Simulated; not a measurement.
# How much does H in Nb(100), 2x2 scatter?

Wanted: the reflection from a plane of defects, H in Nb(100), 2x2, and the resistivity it implies.

Calculated with an electronic-structure code; plane-wave DFT, PBE, PAW files; ballistic transport by layer matching (Landauer), zero bias; PAW set soft_1, in the first sound run; inputs show where later runs differ.

## Step 1: The starting structure

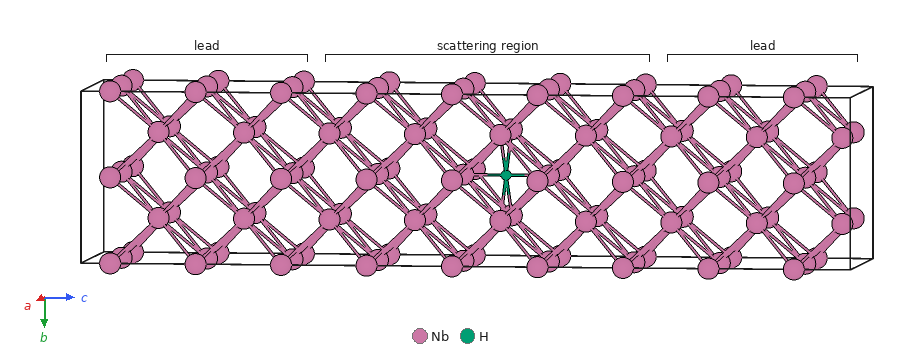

The starting structure, seen from the side, with the c axis across the page (niobium pink, hydrogen teal). Some periodic images of atoms are drawn too.

The cell holds 73 atoms: 72 Nb and 1 H. Its edges and angles: a = 6.613 Å, b = 6.613 Å, c = 29.757 Å, α = 90.0°, β = 90.0°, γ = 90.0°. It derives from Nb. Regions: lead, 40 atoms (40 Nb); scattering region, 33 atoms (32 Nb and 1 H). The structure is stacked along c, and the current runs across the ab planes.

## Step 2: Transmission at ideal sites

The defect sits in one plane of the supercell, all atoms on ideal sites; the layers about the cell's end are the lead. The mesh across the current, 8×8, is finer than the density's, because channels open and close sharply across the zone. Energies from -0.1 to 0.1 eV in steps of 0.05 eV are too few for the program's thermal sum, so it prints no conductance; for a metal the transmission near the Fermi level serves, at a fraction of the cost.

File input.yaml:

```yaml
crystal:
  lattice:
    - [6.6126, 0.0, 0.0]
    - [0.0, 6.6126, 0.0]
    - [0.0, 0.0, 29.7567]
  atoms:
    - { symbol: Nb, position: [0.0, 0.0, 0.0277777778] }
    - { symbol: Nb, position: [0.0, 0.5, 0.0277777778] }
    - { symbol: Nb, position: [0.5, 0.0, 0.0277777778] }
    - { symbol: Nb, position: [0.5, 0.5, 0.0277777778] }
    - { symbol: Nb, position: [0.25, 0.25, 0.0833333333] }
    - { symbol: Nb, position: [0.25, 0.75, 0.0833333333] }
    - { symbol: Nb, position: [0.75, 0.25, 0.0833333333] }
    - { symbol: Nb, position: [0.75, 0.75, 0.0833333333] }
    - { symbol: Nb, position: [0.0, 0.0, 0.1388888889] }
    - { symbol: Nb, position: [0.0, 0.5, 0.1388888889] }
    - { symbol: Nb, position: [0.5, 0.0, 0.1388888889] }
    - { symbol: Nb, position: [0.5, 0.5, 0.1388888889] }
    - { symbol: Nb, position: [0.25, 0.25, 0.1944444444] }
    - { symbol: Nb, position: [0.25, 0.75, 0.1944444444] }
    - { symbol: Nb, position: [0.75, 0.25, 0.1944444444] }
    - { symbol: Nb, position: [0.75, 0.75, 0.1944444444] }
    - { symbol: Nb, position: [0.0, 0.0, 0.25] }
    - { symbol: Nb, position: [0.0, 0.5, 0.25] }
    - { symbol: Nb, position: [0.5, 0.0, 0.25] }
    - { symbol: Nb, position: [0.5, 0.5, 0.25] }
    - { symbol: Nb, position: [0.25, 0.25, 0.3055555556] }
    - { symbol: Nb, position: [0.25, 0.75, 0.3055555556] }
    - { symbol: Nb, position: [0.75, 0.25, 0.3055555556] }
    - { symbol: Nb, position: [0.75, 0.75, 0.3055555556] }
    - { symbol: Nb, position: [0.0, 0.0, 0.3611111111] }
    - { symbol: Nb, position: [0.0, 0.5, 0.3611111111] }
    - { symbol: Nb, position: [0.5, 0.0, 0.3611111111] }
    - { symbol: Nb, position: [0.5, 0.5, 0.3611111111] }
    - { symbol: Nb, position: [0.25, 0.25, 0.4166666667] }
    - { symbol: Nb, position: [0.25, 0.75, 0.4166666667] }
    - { symbol: Nb, position: [0.75, 0.25, 0.4166666667] }
    - { symbol: Nb, position: [0.75, 0.75, 0.4166666667] }
    - { symbol: Nb, position: [0.0, 0.0, 0.4722222222] }
    - { symbol: Nb, position: [0.0, 0.5, 0.4722222222] }
    - { symbol: Nb, position: [0.5, 0.0, 0.4722222222] }
    - { symbol: Nb, position: [0.5, 0.5, 0.4722222222] }
    - { symbol: Nb, position: [0.25, 0.25, 0.5277777778] }
    - { symbol: Nb, position: [0.25, 0.75, 0.5277777778] }
    - { symbol: Nb, position: [0.75, 0.25, 0.5277777778] }
    - { symbol: Nb, position: [0.75, 0.75, 0.5277777778] }
    - { symbol: Nb, position: [0.0, 0.0, 0.5833333333] }
    - { symbol: Nb, position: [0.0, 0.5, 0.5833333333] }
    - { symbol: Nb, position: [0.5, 0.0, 0.5833333333] }
    - { symbol: Nb, position: [0.5, 0.5, 0.5833333333] }
    - { symbol: Nb, position: [0.25, 0.25, 0.6388888889] }
    - { symbol: Nb, position: [0.25, 0.75, 0.6388888889] }
    - { symbol: Nb, position: [0.75, 0.25, 0.6388888889] }
    - { symbol: Nb, position: [0.75, 0.75, 0.6388888889] }
    - { symbol: Nb, position: [0.0, 0.0, 0.6944444444] }
    - { symbol: Nb, position: [0.0, 0.5, 0.6944444444] }
    - { symbol: Nb, position: [0.5, 0.0, 0.6944444444] }
    - { symbol: Nb, position: [0.5, 0.5, 0.6944444444] }
    - { symbol: H, position: [0.5, 0.5, 0.5277777778] }
    - { symbol: Nb, position: [0.25, 0.25, 0.75] }
    - { symbol: Nb, position: [0.25, 0.75, 0.75] }
    - { symbol: Nb, position: [0.75, 0.25, 0.75] }
    - { symbol: Nb, position: [0.75, 0.75, 0.75] }
    - { symbol: Nb, position: [0.0, 0.0, 0.8055555556] }
    - { symbol: Nb, position: [0.0, 0.5, 0.8055555556] }
    - { symbol: Nb, position: [0.5, 0.0, 0.8055555556] }
    - { symbol: Nb, position: [0.5, 0.5, 0.8055555556] }
    - { symbol: Nb, position: [0.25, 0.25, 0.8611111111] }
    - { symbol: Nb, position: [0.25, 0.75, 0.8611111111] }
    - { symbol: Nb, position: [0.75, 0.25, 0.8611111111] }
    - { symbol: Nb, position: [0.75, 0.75, 0.8611111111] }
    - { symbol: Nb, position: [0.0, 0.0, 0.9166666667] }
    - { symbol: Nb, position: [0.0, 0.5, 0.9166666667] }
    - { symbol: Nb, position: [0.5, 0.0, 0.9166666667] }
    - { symbol: Nb, position: [0.5, 0.5, 0.9166666667] }
    - { symbol: Nb, position: [0.25, 0.25, 0.9722222222] }
    - { symbol: Nb, position: [0.25, 0.75, 0.9722222222] }
    - { symbol: Nb, position: [0.75, 0.25, 0.9722222222] }
    - { symbol: Nb, position: [0.75, 0.75, 0.9722222222] }
kpoints:
  mp_grid: { grid: [4, 4, 1] }
hamiltonian:
  xc: pbe
  pseudopotentials: { kind: paw, paw: { folder: soft_1 } }
scf:
  occupations: { method: fermi_dirac, width: 0.1 }
output:
  transmission: { leads: [[0, 4]], kmesh: [8, 8], e_range: [-0.1, 0.1], de: 0.05 }
  write_potential: true
  write_density: true
  volumetric_format: npy
  elf: true
```

Launch:

```sh
dft run input.yaml --threads 4 --pin off --max-ram 15360MiB --backend cpu --events-out ev --progress --plain --runs-dir out
```

Numbers of over 12 decimals in the logs are rounded to 6 here.

The log of the run:

```text
Engine: dft, aarch64-unknown-linux-gnu
Pseudopotentials: kind: paw
Pseudopotential: Nb, paw, valence charge 13, recommended cutoff 420 eV (normal), soft_1/Nb.paw
Pseudopotential: H, paw, valence charge 1, recommended cutoff 420 eV (normal), soft_1/H.paw
Functional definition: PBE
  parameter kappa = 0.804
  parameter beta = 0.066725
  exchange = pbe_x(kappa = kappa, mu = beta*pi^2/3)
  correlation = pbe_c(beta = beta)
Crystal: 73 atoms, lattice volume = 1301.156 Å³
Basis set: ecut = 420 eV, 25467 PW (Γ)
Bands: 563, of which v1, the nominal top of the filled ones, is band 469 counted from 1 (468 counted from 0)
Symmetry: 16 space group operations
Space group: P4/mmm (ITA 123), of the structure as read, at distance tolerance 1.1e-4 Å
k-points: 6 of 16
Non-local potential: Nb, projectors of the file, l = 0: 3, l = 1: 2, l = 2: 2, l = 3: 1
Non-local potential: H, projectors of the file, l = 0: 2, l = 1: 1
PAW form: soft (Blöchl's): semilocal exchange-correlation on the pseudo side does not see the compensation charge
PAW one-centre angular grid: Nb, 590 points (default); XC on 64 Gauss nodes
PAW one-centre angular grid: H, 110 points (default); XC on 64 Gauss nodes
Initial density: superposition of atomic densities (chi_scale 0.1, normalization cell, long waves kept (reshape's long-wave potential 0.25 eV rms))
Initial wavefunctions: pseudopotential atomic-orbital guess
Functional: x = pbe(κ = 0.804, μ = 0.219515), c = pbe(β = 0.066725)
SCF iter   1: F=—  HF=-327819.413050 eV  |F-HF|=—  |Δ(HF+E_count)|=         —  Δρ=8.03e-2  dr2=7.61e2  ethr=3.10e-3  ⟨swp⟩=7.0  Hψ=14782  notcnv=0
preconditioner: auto → Kerker (q_TF=auto, 2.583 Å⁻¹)  [metal: Δε(μ)=0.022 eV  Ē_g=3.793 eV  σ=0.100 eV  W_gap=0.06  n_scr=372 (ndim 8)  ℏωp=19.6 eV  f_vac=0.000  D(μ)=94.17/eV (n_scr^D=1038)]
SCF iter   2: F=—  HF=-327794.216518 eV  |F-HF|=—  |Δ(HF+E_count)|=    2.52e1  Δρ=4.72e-2  dr2=1.84e2  ethr=3.10e-3  ⟨swp⟩=2.7  Hψ=6957  notcnv=0  defer=45
SCF iter   3: F=—  HF=-327783.910423 eV  |F-HF|=—  |Δ(HF+E_count)|=    1.03e1  Δρ=7.48e-3  dr2=5.75e0  ethr=3.10e-3  ⟨swp⟩=5.0  Hψ=8262  notcnv=0  defer=33
SCF iter   4: F=—  HF=-327783.948572 eV  |F-HF|=—  |Δ(HF+E_count)|=   3.81e-2  Δρ=2.01e-3  dr2=1.09e0  ethr=6.14e-4  ⟨swp⟩=3.5  Hψ=4401  notcnv=0  defer=23
SCF iter   5: F=—  HF=-327783.943929 eV  |F-HF|=—  |Δ(HF+E_count)|=   4.64e-3  Δρ=7.10e-4  dr2=2.16e-1  ethr=1.17e-4  ⟨swp⟩=1.5  Hψ=4006  notcnv=0  defer=23
SCF iter   6: F=—  HF=-327783.942106 eV  |F-HF|=—  |Δ(HF+E_count)|=   1.82e-3  Δρ=1.26e-4  dr2=7.41e-3  ethr=2.31e-5  ⟨swp⟩=1.5  Hψ=3358  notcnv=0  defer=23
SCF iter   7: F=—  HF=-327783.942025 eV  |F-HF|=—  |Δ(HF+E_count)|=   8.10e-5  Δρ=1.57e-5  dr2=3.53e-5  ethr=7.91e-7  ⟨swp⟩=1.8  Hψ=3702  notcnv=0  defer=23
SCF iter   8: F=—  HF=-327783.939703 eV  |F-HF|=—  |Δ(HF+E_count)|=   2.32e-3  Δρ=3.81e-6  dr2=8.58e-7  ethr=3.77e-9  ⟨swp⟩=2.0  Hψ=4588  notcnv=0  defer=23
SCF iter   9: F=-327783.939703 eV  HF=-327783.939703 eV  |F-HF|=9.14e-9  |Δ(HF+E_count)|=   6.23e-9  Δρ=7.64e-7  dr2=1.26e-8  ethr=1.07e-11  ⟨swp⟩=10.3  Hψ=9064  notcnv=0
SCF 1 converged in 9 iterations: F = -327783.939703 eV  dr2 = 1.26e-8
  greatest PAW one-centre occupation: 0.998 electrons in one spin orbital (limit 2), on the Nb atom at site 51 (counted from 0), in its partial waves of l = 0
transmission: 86 of 825 steps passed
transmission: 172 of 825 steps passed
[...]
transmission: 825 of 825 steps passed
SCF converged after 9 iterations
Free energy (F): -327783.939703 eV
Harris-Foulkes:  -327783.939703 eV  (|F-HF|=9.14e-9)
Internal energy: -327780.454370 eV  (E = F + TS)
E sigma→0 (E₀):  -327782.197037 eV
Entropy (-TS):   -3.485333 eV (-47.744 meV/atom)
Fermi energy:    17.745581 eV
--- Per-component energies (eV) ---
  E_band       = -4878.991030
  E_kinetic    = 26908.696693
  E_local      = -46703.799442  (includes V_loc(G=0)·N_el)
  E_nonlocal   = 6835.968291
  E_hartree    = 15519.655466
  E_xc         = -11953.099600
  E_vxc        = -14474.434641  (∫ρ·V_xc dr)
  E_paw        = -221921.126822  (= ΣΔE_a)
  E_vpaw       = -8484.748342  (= ΣTr[D̂ρ^β])
  E_aug_tail   = 0.001544  (compensation charges beyond the density's cutoff)
  E_ewald      = -96466.750500
  E_smearing   = -3.485333  (= −TS)
  E_closure    = -0.000000  (closes the sum)
  Σ components = -327783.939703   (vs F -327783.939703, Δ=0.00e0)
--- Band table (eV; the first three rows and the last of 6) ---
  k-point 0: bands = [... 465 lower, 18.2080, 18.2182, 18.4207, 18.4275, 18.4275, 18.4376, 18.4376, 18.4454, ... 90 higher]
  k-point 1: bands = [... 465 lower, 18.0353, 18.0361, 18.0504, 18.0515, 18.0671, 18.0671, 18.1108, 18.2041, ... 90 higher]
  k-point 2: bands = [... 465 lower, 17.6387, 17.6689, 17.6878, 17.6897, 17.6905, 17.7058, 17.7105, 17.7110, ... 90 higher]
  k-point 5: bands = [... 465 lower, 17.1765, 17.1765, 17.1787, 17.1823, 17.1823, 17.1840, 17.1846, 17.2568, ... 90 higher]
--- Transmission ---
  basis      : 385 plane waves across, 55 finite elements along
  points     : 15, standing for a mesh of 8 x 8
  energies   : 5 from -0.100000 to 0.100000 eV about the Fermi level, 0.050000 eV apart; the leads are filled to 0.000000 eV, and channels, transmission and decay are at 0.000000 eV
  crystal 0  : Nb4, at the sites [0, 4], period 1.6531 Å, over 28.10 Å; its Hamiltonian steps by up to 1.0 meV
    offset         : up to 0.0000 Å between an atom of the period and one for which it stands
    channels       : 1.060938e1 a spin
    conductance    : none, the energies end too early or step too widely for 300 K: set another output.transmission.e_range or a lower de, or, where they end at an eighth of basis.ecutwfc, a higher one
  junction   : crystal 0 to crystal 0, 0.96 to 29.06 Å
    transmission   : 1.012036e1 a spin
    conductance    : none, the energies end too early or step too widely for 300 K: set another output.transmission.e_range or a lower de, or, where they end at an eighth of basis.ecutwfc, a higher one
```

The job ended after 12 min (4 threads of Arm Neoverse V1, shared host; peak memory 10 GiB).

This run has no spin polarisation although its electron count is odd.

This step gave:

| Quantity | Value |
| --- | --- |
| free energy | -327783.9397 eV |
| energy at zero smearing | -327782.1970 eV |
| Fermi energy | 17.75 eV |
| cell area | 43.73 Å² |
| transmission per spin nearest the Fermi level | 10.12 |
| open channels per spin nearest the Fermi level | 10.61 |
| step of the lead's potential | 1 meV |

Per spin. The transmission, zone mean by energy, zero at the Fermi level:

```
energy (eV)  transmission, zone mean
    -0.1000                     11.4
    -0.0500                     10.8
     0.0000                     10.1
     0.0500                     9.74
     0.1000                     9.46
```

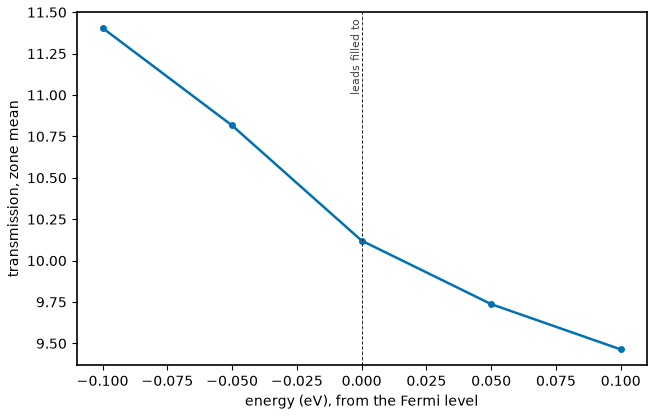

Transmission, zone mean against energy.

Per spin. Open channels, zone mean, lead against energy, zero at the Fermi level:

```
energy (eV)  open channels, zone mean, lead
    -0.1000                            12.0
    -0.0500                            11.4
     0.0000                            10.6
     0.0500                            10.2
     0.1000                            9.92
```

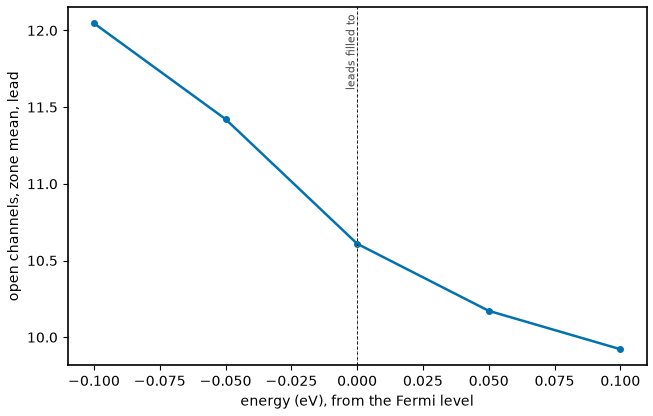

Open channels, zone mean, lead, plotted against energy.

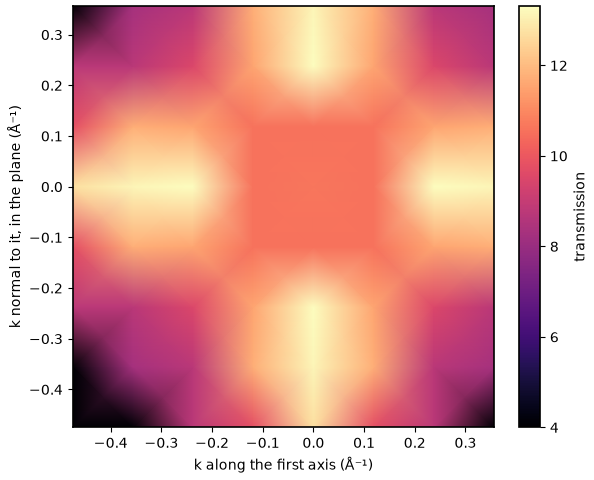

Transmission over k1 and k2. At 0.0000 eV from the Fermi level.

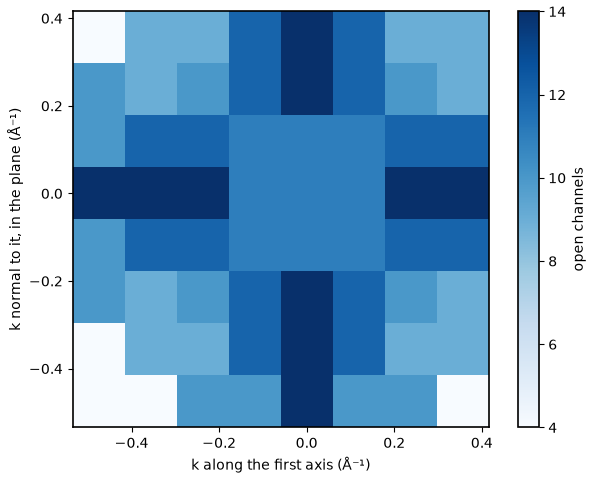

Open channels over k1 and k2. At 0.0000 eV from the Fermi level.

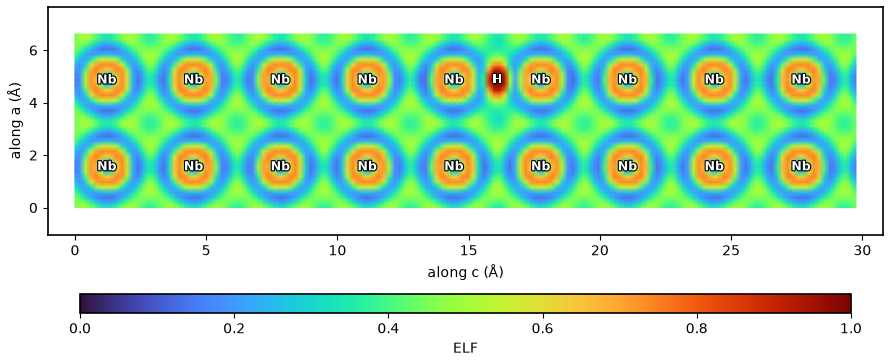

ELF in the ca plane at fractional y = 0.500, with atoms of Nb and H within 0.2 Å of it. It is the smooth field of the valence electrons, not physical close to the nuclei. The map starts off the cell's origin, so that atoms lie inside it.

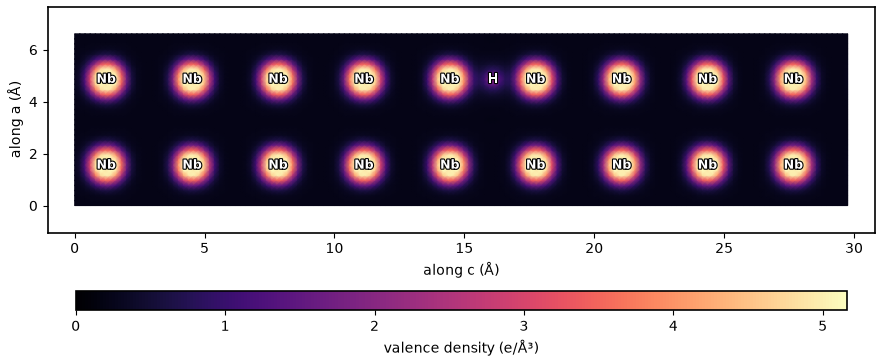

Valence density in the ca plane at fractional y = 0.500, with atoms of Nb and H within 0.2 Å of it. It is the smooth field of the valence electrons, not physical close to the nuclei. The map starts off the cell's origin, so that atoms lie inside it.

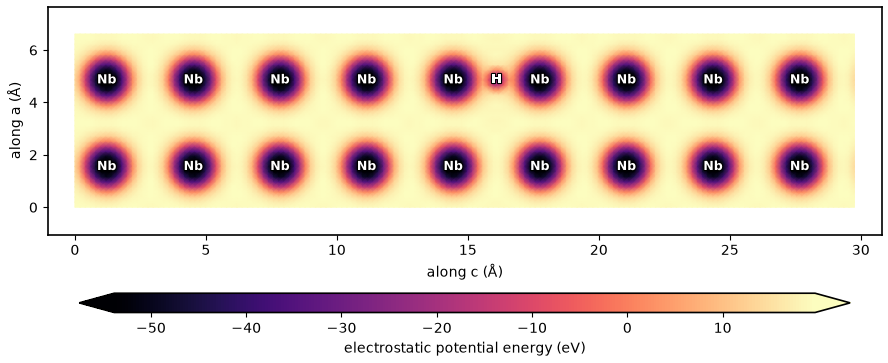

Electrostatic potential energy in the ca plane at fractional y = 0.500, with atoms of Nb and H within 0.2 Å of it. With pseudopotentials it is smooth inside the atoms' cores, unlike the true potential. The map starts off the cell's origin, so that atoms lie inside it.

Over the solved energies the transmission per spin lies between 9.46 and 11.4, out of 10.8 channels of the lead on average (up to 12.0).

## Step 3: Resistance at ideal sites

This step: plane-wave DFT, PBE, PAW files; ballistic transport by layer matching (Landauer), zero bias; area resistance of the defect plane and resistivity an atomic per cent; PAW set soft_1.

Numbers from this step:

```
area resistance                                                                                 : 0.02622 fΩ m²
T over the leads' mean channel count                                                            : 0.9525
resistivity per at.% scaled from this dense plane, with the factor 3/4 for isotropic scattering : 0.4758 µΩ cm
```

Averaged over the energies near the Fermi level, 95.2 % of the channels pass, which makes 0.0262 fΩ m².

By hand, with T and the leads' channels N averaged over the energies near the Fermi level: RA = A (h/2e²)(1/T − 1/N) = 43.73×10⁻²⁰ m² × 12 906 Ω × (1/10.22 − 1/10.73) = 0.0262 fΩ m². Per atomic per cent: RA × A / V_atom × 0.01 × 3/4 = 0.476 µΩ cm, with the host's V_atom = 18.07 Å³.

(Continued in part 2 of 3.)

[Logs are printed without paths, hosts, clocks, repeated set-up lines and the standing remarks that a program may print on its own settings, such as how far it seeks lower states.]

[Hosts, paths, dates, database ids (printed as entryN), source tags and the programs' standing remarks are cut or masked in the printed files.]
